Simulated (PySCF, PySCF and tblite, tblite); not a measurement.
# 2-methylpyrrolidine (C₅H₁₁N): a scan of pseudorotation

How do energy and shieldings of 2-methylpyrrolidine (C₅H₁₁N) (`C[C@H]1CCCN1`) change along pseudorotation?

Programs: PySCF 2.14.0 with density-fitted response routines of our own, and tblite 0.8.0. All values are computed, except where a source is named. Atoms count from 0 throughout.

## Step 1: The starting structure

17 atoms, charge 0, multiplicity 1; geometry from: force field or distance geometry start.

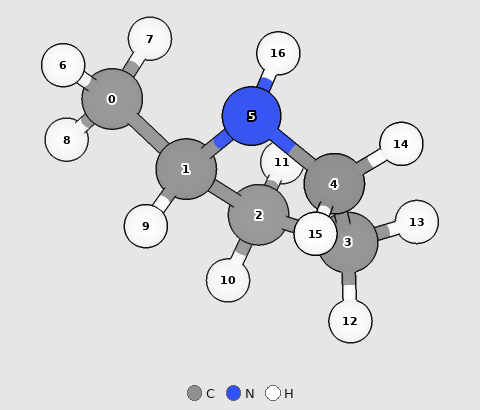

The starting geometry (carbon grey, nitrogen blue, hydrogen white), atoms numbered.

## Step 2: GFN2-xTB relaxation, start minimum

Job settings and geometry (Å):

```
{"job": {"xc": "GFN2-xTB", "basis": "xTB", "kind": "relax"}, "charge": 0, "multiplicity": 1}
C      2.111500     0.057600     0.337900
C      0.721400     0.251000    -0.288800
C     -0.082500    -1.039600    -0.301600
C     -1.533900    -0.544900    -0.370000
C     -1.479400     0.916100     0.037700
N     -0.117800     1.161300     0.505100
H      2.647800     1.013500     0.366000
H      2.046400    -0.319700     1.367100
H      2.699500    -0.652000    -0.248500
H      0.833500     0.644200    -1.291000
H      0.156400    -1.672300    -1.162500
H      0.057700    -1.629600     0.608900
H     -1.948900    -0.663900    -1.360700
H     -2.155200    -1.132400     0.322600
H     -2.220300     1.173400     0.801200
H     -1.683900     1.553500    -0.827700
H     -0.059500     0.895800     1.494300
```

Run with:

```bash
> OMP_NUM_THREADS=1 python ens_run.py task.json out
```

This one command runs the whole study; its stages follow in the order run.

The program printed:

```text
step      E/eV     max force
  0    -523.46207    1.467
  1    -523.51009    0.326
  2    -523.52061    0.321
  3    -523.52957    0.173
  4    -523.53371    0.129
  5    -523.53678    0.132
  6    -523.53881    0.144
  7    -523.54039    0.096
  8    -523.54118    0.058
  9    -523.54159    0.053
 10    -523.54188    0.045
 11    -523.54217    0.047
 12    -523.54242    0.034
 13    -523.54262    0.041
 14    -523.54278    0.030
 15    -523.54292    0.027
 16    -523.54301    0.023
 17    -523.54308    0.021
 18    -523.54314    0.022
 19    -523.54320    0.023
 20    -523.54328    0.024
 21    -523.54337    0.027
 22    -523.54349    0.033
 23    -523.54362    0.034
 24    -523.54376    0.027
 25    -523.54388    0.031
 26    -523.54398    0.031
 27    -523.54408    0.025
 28    -523.54421    0.027
 29    -523.54435    0.030
 30    -523.54448    0.029
 31    -523.54461    0.031
 32    -523.54475    0.030
 33    -523.54492    0.032
 34    -523.54516    0.039
 35    -523.54544    0.039
 36    -523.54576    0.048
 37    -523.54608    0.052
 38    -523.54642    0.048
 39    -523.54677    0.041
 40    -523.54699    0.035
 41    -523.54715    0.032
 42    -523.54733    0.033
 43    -523.54755    0.031
 44    -523.54777    0.038
 45    -523.54797    0.036
 46    -523.54817    0.035
 47    -523.54841    0.038
 48    -523.54862    0.031
 49    -523.54871    0.055
 50    -523.54887    0.028
 51    -523.54896    0.022
 52    -523.54906    0.020
 53    -523.54916    0.024
 54    -523.54926    0.021
 55    -523.54932    0.020
 56    -523.54939    0.019
 57    -523.54945    0.017
 58    -523.54951    0.016
 59    -523.54955    0.018
 60    -523.54960    0.017
 61    -523.54966    0.020
 62    -523.54978    0.027
 63    -523.54996    0.030
 64    -523.55019    0.034
 65    -523.55042    0.037
 66    -523.55062    0.034
 67    -523.55080    0.030
 68    -523.55097    0.029
 69    -523.55113    0.035
 70    -523.55117    0.040
 71    -523.55134    0.020
 72    -523.55139    0.014
 73    -523.55143    0.011
 74    -523.55145    0.012
 75    -523.55148    0.010
 76    -523.55149    0.010
 77    -523.55150    0.009
 78    -523.55152    0.009
 79    -523.55154    0.011
 80    -523.55157    0.013
 81    -523.55161    0.013
 82    -523.55166    0.015
 83    -523.55170    0.016
 84    -523.55175    0.018
 85    -523.55180    0.018
 86    -523.55184    0.014
 87    -523.55188    0.013
 88    -523.55190    0.011
 89    -523.55191    0.009
 90    -523.55192    0.007
 91    -523.55193    0.004
 92    -523.55193    0.003
```

Hardware: 1 thread of Intel Xeon Platinum 8488C, shared host.

Relaxing gained 0.090 eV and moved the atoms by 0.23 Å on average (rms).

## Step 3: Relaxed scan, pseudorotation

Job settings and geometry (Å):

```
{"job": {"xc": "GFN2-xTB", "basis": "xTB", "coordinate": [["phase", [1, 2, 3, 4, 5], 1]], "kind": "drive"}, "charge": 0, "multiplicity": 1}
C      2.068795     0.043108     0.427559
C      0.736342     0.263430    -0.268310
C     -0.091424    -1.035978    -0.452249
C     -1.549624    -0.603639    -0.229194
C     -1.453041     0.924506    -0.035521
N     -0.116493     1.192256     0.464683
H      2.580536     0.993024     0.559463
H      1.917826    -0.408877     1.406787
H      2.698851    -0.615862    -0.164752
H      0.913035     0.716991    -1.252050
H      0.062082    -1.459813    -1.443018
H      0.212898    -1.780751     0.284114
H     -2.192529    -0.859992    -1.068900
H     -1.959785    -1.071109     0.666915
H     -2.210412     1.320001     0.640465
H     -1.550195     1.429487    -1.001582
H     -0.073860     0.965249     1.455682
```

The program printed:

```text
point  coordinate     E/eV
  0   -126.000     -523.55130
  1   -108.100     -523.54593
  2    -90.100     -523.53296
  3    -72.100     -523.51496
  4    -54.100     -523.50197
  5    -36.000     -523.49986
  6    -17.900     -523.50779
  7      0.000     -523.51650
  8     17.900     -523.51689
  9     35.900     -523.50666
 10     54.000     -523.49886
 11     72.000     -523.50157
 12     90.000     -523.50580
 13    108.000     -523.50322
 14    126.000     -523.50061
 15    144.100     -523.50414
 16    162.100     -523.51364
 17    180.100     -523.52793
 18    198.100     -523.54205
 19    216.000     -523.55038
```

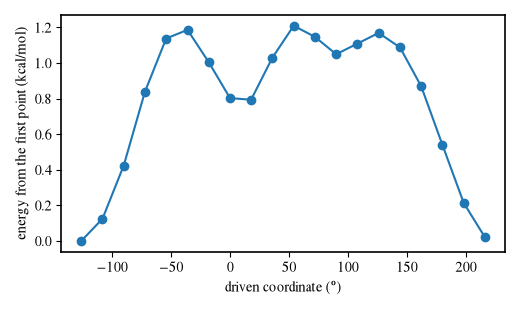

Energy along the scan.

## Step 4: Shieldings, coordinate held at 0: PBE0/pcSseg-1

Job settings and geometry (Å):

```
{"job": {"kind": "nmr", "xc": "PBE0", "basis": "pcSseg-1", "every": 2, "pop": false}, "charge": 0, "multiplicity": 1}
C      1.923473     0.040064     0.549736
C      0.764816     0.161457    -0.439054
C     -0.129842    -1.092236    -0.435952
C     -1.549368    -0.530921    -0.479419
C     -1.402191     0.751388     0.331199
N     -0.136180     1.278399    -0.145933
H      2.531769     0.942505     0.535395
H      1.546435    -0.111303     1.560341
H      2.556530    -0.804174     0.286126
H      1.179951     0.331323    -1.442430
H      0.085559    -1.753941    -1.272335
H      0.021313    -1.649561     0.490404
H     -1.823855    -0.281807    -1.503962
H     -2.289579    -1.212462    -0.065335
H     -1.401724     0.519018     1.409749
H     -2.197588     1.474181     0.136154
H      0.277523     1.944466     0.495112
```

The program printed:

```text
coarse grid: 13312 points
cycle   1  E = -251.4808070780  dE =  6.433e-01  |g| = 4.136e-01  |ddm| = 3.491e+00
cycle   2  E = -251.4709947058  dE =  9.812e-03  |g| = 4.771e-01  |ddm| = 8.658e-01
cycle   3  E = -251.5260816962  dE = -5.509e-02  |g| = 5.193e-02  |ddm| = 4.748e-01
cycle   4  E = -251.5265256741  dE = -4.440e-04  |g| = 2.127e-02  |ddm| = 5.623e-02
cycle   5  E = -251.5266203090  dE = -9.463e-05  |g| = 5.626e-03  |ddm| = 2.186e-02
cycle   6  E = -251.5266268579  dE = -6.549e-06  |g| = 1.124e-03  |ddm| = 5.953e-03
final grid: 126128 points
cycle   7  E = -251.5619318990  dE = -3.736e-05  |g| = 9.307e-03  |ddm| = 2.976e-02
cycle   8  E = -251.5619213265  dE =  1.057e-05  |g| = 1.148e-02  |ddm| = 1.857e-02
cycle   9  E = -251.5619542154  dE = -3.289e-05  |g| = 5.796e-04  |ddm| = 1.034e-02
cycle  10  E = -251.5619542780  dE = -6.263e-08  |g| = 2.240e-04  |ddm| = 6.426e-04
cycle  11  E = -251.5619542888  dE = -1.082e-08  |g| = 4.667e-05  |ddm| = 2.090e-04
cycle  12  E = -251.5619542892  dE = -3.772e-10  |g| = 1.831e-05  |ddm| = 5.381e-05
converged SCF energy = -251.5619542892

GIAO shielding tensors (ppm)
atom      isotropic    diamagn.    paramagn.     s11        s22        s33       span
  0 C      161.176     247.874     -86.697    146.123    151.831    185.575     39.451
  1 C      131.719     244.130    -112.410    105.806    127.183    162.168     56.362
  2 C      148.985     248.942     -99.957    126.110    150.945    169.899     43.790
  3 C      155.626     248.101     -92.475    131.367    164.610    170.900     39.534
  4 C      136.969     245.605    -108.636    110.564    136.541    163.802     53.237
  5 N      201.745     321.682    -119.938    131.612    208.420    265.202    133.591
  6 H       30.544      29.823       0.721     26.232     27.956     37.445     11.213
  7 H       30.973      30.883       0.090     27.340     29.879     35.700      8.360
  8 H       30.603      29.447       1.156     25.959     28.440     37.408     11.449
  9 H       28.093      31.004      -2.911     23.826     26.106     34.347     10.520
 10 H       29.693      30.666      -0.974     25.675     27.519     35.883     10.208
 11 H       30.622      31.793      -1.171     25.915     30.120     35.831      9.916
 12 H       29.859      30.146      -0.287     25.314     27.109     37.154     11.840
 13 H       30.011      29.635       0.376     25.736     27.029     37.268     11.532
 14 H       28.594      30.619      -2.026     23.802     26.751     35.229     11.427
 15 H       28.548      28.874      -0.326     23.809     26.194     35.642     11.833
 16 H       31.697      34.115      -2.418     22.909     31.277     40.905     17.997
```

Wall time 23 s (1 thread of Intel Xeon Platinum 8488C, shared host); peak memory 0.72 GiB.

Key values: HOMO -6.04 eV, LUMO 1.40 eV; dipole 1.05 D.

Orbitals, density, ELF and potential are computed afterwards from the orbital file.

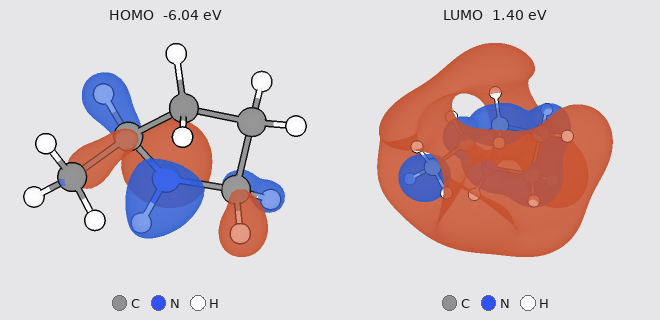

Frontier orbitals at PBE0/pcSseg-1; each surface holds 70 % of the orbital's density, blue and red mark the sign.

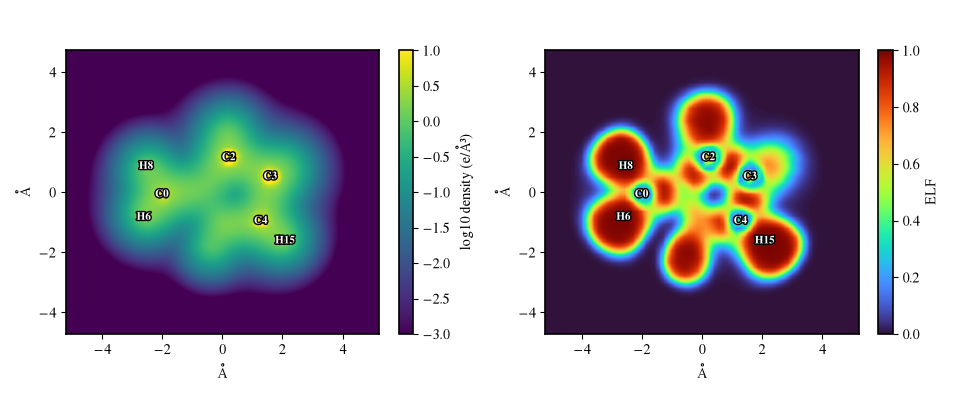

Density (left) and ELF (right) in a plane through or near 7 of the atoms.

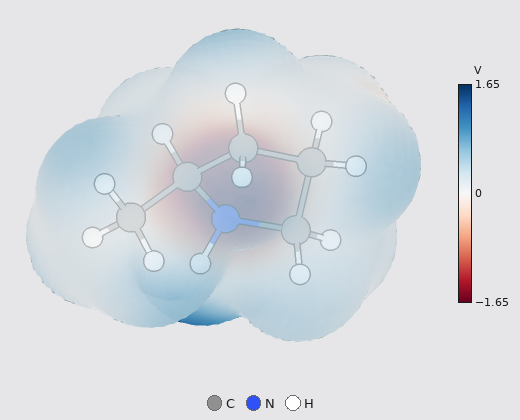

The potential that a unit positive charge feels on the 0.002 e/bohr³ surface, from -1.65 V near N5 to 1.13 V near H16.

## Step 5: Shieldings, coordinate held at 72: PBE0/pcSseg-1

Job settings and geometry (Å):

```
{"job": {"kind": "nmr", "xc": "PBE0", "basis": "pcSseg-1", "every": 2, "pop": false}, "charge": 0, "multiplicity": 1}
C      1.631541    -0.056683     0.797178
C      0.845738     0.163578    -0.501879
C     -0.092495    -1.009127    -0.808088
C     -1.417094    -0.635706    -0.123107
C     -1.267860     0.848690     0.247824
N     -0.077515     1.283616    -0.464072
H      2.221442     0.826365     1.037826
H      0.957192    -0.260762     1.625622
H      2.309243    -0.899758     0.686449
H      1.559447     0.331167    -1.316953
H     -0.235672    -1.085506    -1.884818
H      0.308070    -1.953394    -0.445465
H     -2.257905    -0.789313    -0.796396
H     -1.586668    -1.239779     0.767531
H     -1.184887     0.967098     1.339752
H     -2.119760     1.445870    -0.087193
H      0.334779     2.115829    -0.058036
```

The program printed:

```text
coarse grid: 13312 points
cycle   1  E = -251.4795436419  dE =  6.378e-01  |g| = 4.152e-01  |ddm| = 3.502e+00
cycle   2  E = -251.4682927151  dE =  1.125e-02  |g| = 4.841e-01  |ddm| = 8.602e-01
cycle   3  E = -251.5250458909  dE = -5.675e-02  |g| = 5.178e-02  |ddm| = 4.752e-01
cycle   4  E = -251.5254991500  dE = -4.533e-04  |g| = 1.962e-02  |ddm| = 5.530e-02
cycle   5  E = -251.5255782641  dE = -7.911e-05  |g| = 6.091e-03  |ddm| = 2.023e-02
cycle   6  E = -251.5255860981  dE = -7.834e-06  |g| = 1.165e-03  |ddm| = 6.282e-03
final grid: 126128 points
cycle   7  E = -251.5612173833  dE = -4.584e-05  |g| = 9.393e-03  |ddm| = 3.711e-02
cycle   8  E = -251.5612056074  dE =  1.178e-05  |g| = 1.178e-02  |ddm| = 1.912e-02
cycle   9  E = -251.5612401027  dE = -3.450e-05  |g| = 5.438e-04  |ddm| = 1.070e-02
cycle  10  E = -251.5612401561  dE = -5.343e-08  |g| = 2.095e-04  |ddm| = 6.267e-04
cycle  11  E = -251.5612401652  dE = -9.162e-09  |g| = 5.702e-05  |ddm| = 1.924e-04
cycle  12  E = -251.5612401659  dE = -6.388e-10  |g| = 1.626e-05  |ddm| = 6.421e-05
converged SCF energy = -251.5612401659

GIAO shielding tensors (ppm)
atom      isotropic    diamagn.    paramagn.     s11        s22        s33       span
  0 C      165.307     248.752     -83.445    134.950    173.023    187.947     52.998
  1 C      129.543     245.024    -115.481    107.963    123.110    157.556     49.593
  2 C      153.698     247.038     -93.340    128.975    155.854    176.265     47.290
  3 C      163.228     247.655     -84.428    133.292    176.000    180.391     47.099
  4 C      140.610     244.933    -104.322    110.039    138.220    173.572     63.533
  5 N      200.447     320.723    -120.275    141.385    186.476    273.481    132.095
  6 H       31.146      30.448       0.699     26.762     28.614     38.064     11.302
  7 H       30.424      31.069      -0.645     25.926     30.240     35.106      9.180
  8 H       30.992      30.064       0.928     26.180     28.900     37.895     11.715
  9 H       28.151      31.030      -2.878     23.858     26.161     34.435     10.576
 10 H       29.651      30.404      -0.753     24.216     27.553     37.185     12.970
 11 H       30.400      30.909      -0.509     26.301     28.448     36.452     10.151
 12 H       29.812      29.406       0.406     24.523     27.416     37.497     12.974
 13 H       29.933      30.146      -0.213     25.891     27.238     36.669     10.777
 14 H       28.467      30.335      -1.867     23.996     26.505     34.901     10.905
 15 H       28.435      28.779      -0.344     23.585     26.290     35.430     11.845
 16 H       31.665      33.500      -1.835     23.060     30.247     41.687     18.627
```

Run time: 17 s. Hardware: 1 thread of Intel Xeon Platinum 8488C, shared host; peak memory 0.8 GiB.

In short: HOMO -6.12 eV, LUMO 1.24 eV; dipole 0.97 D.

## Step 6: Shieldings, coordinate held at 144.1: PBE0/pcSseg-1

Job settings and geometry (Å):

```
{"job": {"kind": "nmr", "xc": "PBE0", "basis": "pcSseg-1", "every": 2, "pop": false}, "charge": 0, "multiplicity": 1}
C      1.754154    -0.175309     0.709778
C      0.832483     0.203943    -0.450539
C     -0.145373    -0.928629    -0.798210
C     -1.366453    -0.614606     0.061541
C     -1.403956     0.914155    -0.007579
N     -0.017626     1.356901    -0.142776
H      2.396851     0.664545     0.967468
H      1.172854    -0.451185     1.587733
H      2.385259    -1.017304     0.434468
H      1.455027     0.460515    -1.318341
H     -0.415723    -0.873687    -1.852809
H      0.280013    -1.909260    -0.595057
H     -2.279126    -1.071767    -0.315331
H     -1.208524    -0.950576     1.088039
H     -1.892156     1.368137     0.856322
H     -1.946698     1.227585    -0.908085
H      0.308351     1.819209     0.696861
```

The program printed:

```text
coarse grid: 13312 points
cycle   1  E = -251.4789118887  dE =  6.340e-01  |g| = 4.126e-01  |ddm| = 3.473e+00
cycle   2  E = -251.4702265755  dE =  8.685e-03  |g| = 4.711e-01  |ddm| = 8.462e-01
cycle   3  E = -251.5239661847  dE = -5.374e-02  |g| = 5.177e-02  |ddm| = 4.602e-01
cycle   4  E = -251.5244172197  dE = -4.510e-04  |g| = 1.948e-02  |ddm| = 5.364e-02
cycle   5  E = -251.5244941082  dE = -7.689e-05  |g| = 6.318e-03  |ddm| = 2.147e-02
cycle   6  E = -251.5245025400  dE = -8.432e-06  |g| = 1.132e-03  |ddm| = 6.525e-03
final grid: 126128 points
cycle   7  E = -251.5608863138  dE = -5.011e-05  |g| = 9.613e-03  |ddm| = 3.800e-02
cycle   8  E = -251.5608753039  dE =  1.101e-05  |g| = 1.181e-02  |ddm| = 1.919e-02
cycle   9  E = -251.5609101186  dE = -3.481e-05  |g| = 5.994e-04  |ddm| = 1.061e-02
cycle  10  E = -251.5609101854  dE = -6.682e-08  |g| = 2.140e-04  |ddm| = 6.873e-04
cycle  11  E = -251.5609101951  dE = -9.702e-09  |g| = 6.077e-05  |ddm| = 2.143e-04
cycle  12  E = -251.5609101959  dE = -7.271e-10  |g| = 1.743e-05  |ddm| = 6.546e-05
converged SCF energy = -251.5609101959

GIAO shielding tensors (ppm)
atom      isotropic    diamagn.    paramagn.     s11        s22        s33       span
  0 C      160.236     248.804     -88.567    135.888    156.904    187.917     52.028
  1 C      130.158     244.346    -114.188     99.871    128.731    161.871     62.000
  2 C      150.807     249.109     -98.302    125.640    158.237    168.542     42.902
  3 C      159.215     248.367     -89.152    138.204    165.897    173.543     35.340
  4 C      135.206     243.850    -108.644     98.858    139.676    167.084     68.225
  5 N      207.051     322.473    -115.422    140.692    219.187    261.275    120.583
  6 H       30.752      30.170       0.582     26.498     28.471     37.287     10.789
  7 H       30.959      31.348      -0.389     27.068     30.647     35.162      8.094
  8 H       30.771      29.916       0.855     25.996     28.068     38.250     12.254
  9 H       28.113      30.798      -2.685     24.167     25.632     34.540     10.373
 10 H       29.792      31.320      -1.529     24.901     27.455     37.019     12.118
 11 H       30.287      31.536      -1.249     26.170     28.295     36.396     10.227
 12 H       30.223      29.831       0.392     25.993     26.974     37.702     11.710
 13 H       30.115      31.054      -0.940     26.095     27.880     36.368     10.273
 14 H       28.504      29.306      -0.802     24.203     26.631     34.679     10.476
 15 H       28.620      29.095      -0.475     22.334     27.093     36.433     14.099
 16 H       31.614      34.444      -2.830     22.729     31.400     40.713     17.983
```

Run time: 17 s. Hardware: 1 thread of Intel Xeon Platinum 8488C, shared host; peak memory 0.81 GiB.

This run: HOMO -6.07 eV, LUMO 1.32 eV; dipole 1.26 D.

## Step 7: Shieldings, coordinate held at 216: PBE0/pcSseg-1

Job settings and geometry (Å):

```
{"job": {"kind": "nmr", "xc": "PBE0", "basis": "pcSseg-1", "every": 2, "pop": false}, "charge": 0, "multiplicity": 1}
C      2.044931    -0.083281     0.435767
C      0.752348     0.213746    -0.306126
C     -0.169621    -1.028165    -0.466670
C     -1.575516    -0.521054    -0.113183
C     -1.398896     1.007924    -0.073186
N     -0.035544     1.241481     0.368081
H      2.624818     0.829089     0.550181
H      1.832762    -0.484758     1.425579
H      2.638751    -0.809970    -0.113486
H      0.993669     0.610409    -1.300797
H     -0.125076    -1.410370    -1.485277
H      0.143563    -1.827228     0.205555
H     -2.326600    -0.824401    -0.839466
H     -1.882611    -0.886672     0.868098
H     -2.112956     1.509984     0.578997
H     -1.493814     1.419631    -1.082847
H      0.023717     1.096931     1.373549
```

The program printed:

```text
coarse grid: 13312 points
cycle   1  E = -251.4832101401  dE =  6.234e-01  |g| = 4.049e-01  |ddm| = 3.503e+00
cycle   2  E = -251.4782433956  dE =  4.967e-03  |g| = 4.464e-01  |ddm| = 8.332e-01
cycle   3  E = -251.5269473357  dE = -4.870e-02  |g| = 5.150e-02  |ddm| = 4.519e-01
cycle   4  E = -251.5273893044  dE = -4.420e-04  |g| = 2.022e-02  |ddm| = 5.595e-02
cycle   5  E = -251.5274724032  dE = -8.310e-05  |g| = 6.036e-03  |ddm| = 2.258e-02
cycle   6  E = -251.5274799009  dE = -7.498e-06  |g| = 1.213e-03  |ddm| = 6.159e-03
final grid: 126128 points
cycle   7  E = -251.5628925128  dE = -4.536e-05  |g| = 9.299e-03  |ddm| = 3.264e-02
cycle   8  E = -251.5628831203  dE =  9.393e-06  |g| = 1.126e-02  |ddm| = 1.799e-02
cycle   9  E = -251.5629149577  dE = -3.184e-05  |g| = 5.179e-04  |ddm| = 9.892e-03
cycle  10  E = -251.5629150089  dE = -5.125e-08  |g| = 1.994e-04  |ddm| = 5.710e-04
cycle  11  E = -251.5629150181  dE = -9.190e-09  |g| = 3.657e-05  |ddm| = 1.769e-04
cycle  12  E = -251.5629150184  dE = -3.029e-10  |g| = 6.048e-06  |ddm| = 4.136e-05
converged SCF energy = -251.5629150184

GIAO shielding tensors (ppm)
atom      isotropic    diamagn.    paramagn.     s11        s22        s33       span
  0 C      163.813     246.394     -82.581    148.078    156.395    186.967     38.888
  1 C      127.283     245.911    -118.628     88.971    131.209    161.669     72.699
  2 C      151.313     249.713     -98.400    120.156    156.382    177.401     57.245
  3 C      155.675     249.086     -93.411    126.202    164.382    176.441     50.239
  4 C      133.416     246.217    -112.801     92.506    140.214    167.527     75.020
  5 N      186.276     320.998    -134.721    144.499    198.624    215.707     71.207
  6 H       30.062      28.840       1.222     25.437     27.538     37.212     11.775
  7 H       31.169      30.623       0.546     27.541     29.649     36.316      8.775
  8 H       30.308      29.092       1.216     25.896     27.852     37.174     11.278
  9 H       28.661      31.655      -2.994     24.970     26.324     34.690      9.720
 10 H       29.922      31.527      -1.605     25.162     28.101     36.501     11.339
 11 H       30.676      32.161      -1.485     25.800     30.005     36.222     10.422
 12 H       29.977      30.093      -0.116     25.199     27.340     37.392     12.193
 13 H       30.339      31.042      -0.702     25.357     28.375     37.287     11.930
 14 H       28.609      29.505      -0.896     23.676     26.767     35.384     11.708
 15 H       29.059      30.029      -0.970     23.340     27.523     36.314     12.974
 16 H       31.552      34.687      -3.136     23.923     31.263     39.469     15.546
```

Run time: 21 s. Hardware: 1 thread of Intel Xeon Platinum 8488C, shared host; peak memory 0.81 GiB.

This run: HOMO -6.48 eV, LUMO 1.35 eV; dipole 1.19 D.

(Part 1 of 4 ends here.)
